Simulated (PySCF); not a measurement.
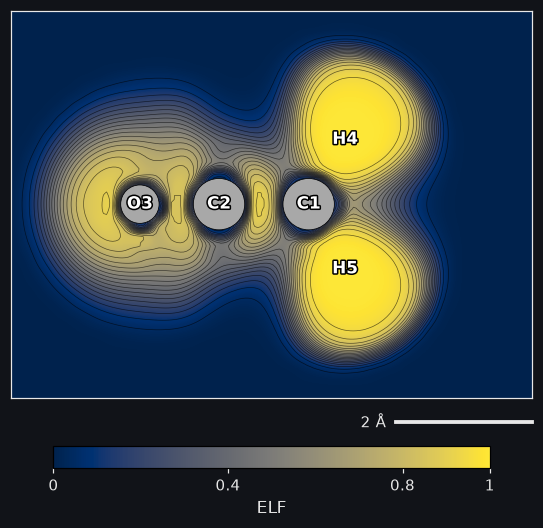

Figure. C2H2O (ketene). ELF on the molecular plane. Grey discs cover the atomic cores.

Geometry: PBE0-D3(BJ)/def2-SVP.

Computed with DFT single point, gas phase, functional M06-2X (PySCF).

Input

```
{"job": {"kind": "sp", "xc": "M06-2X", "basis": "def2-TZVP", "grid": 3}, "charge": 0, "multiplicity": 1}
C     -0.537157     0.020250    -0.063638
C      0.769858    -0.026821     0.071533
O      1.923644    -0.068762     0.190493
H     -1.034314     0.987032    -0.143088
H     -1.106833    -0.908597    -0.093393
```

Launched as:

```sh
OMP_NUM_THREADS=1 python redox_run.py task.json out
```

Question: What does the map show?

Answer: The plane passes through C, O and H nuclei.
C–O (1.16 Å): the ELF peaks at about 0.85 between the atoms; a short, multiple covalent bond.
C–C (1.31 Å): the ELF peaks at about 0.90 between the atoms; a short, multiple covalent bond.
C–H (1.09 Å): the ELF climbs to about 1 towards the hydrogen, as it does in any bond to H (a covalent bond by its length).
The ELF also peaks beside O3, away from the bonds: lone-pair regions.

The PySCF run behind this (5 atoms in its input) took 6.9 s (wall time) on one thread of Arm Neoverse N1, with a peak memory of 0.44 GiB. The host was shared with other jobs, which can slow a run.
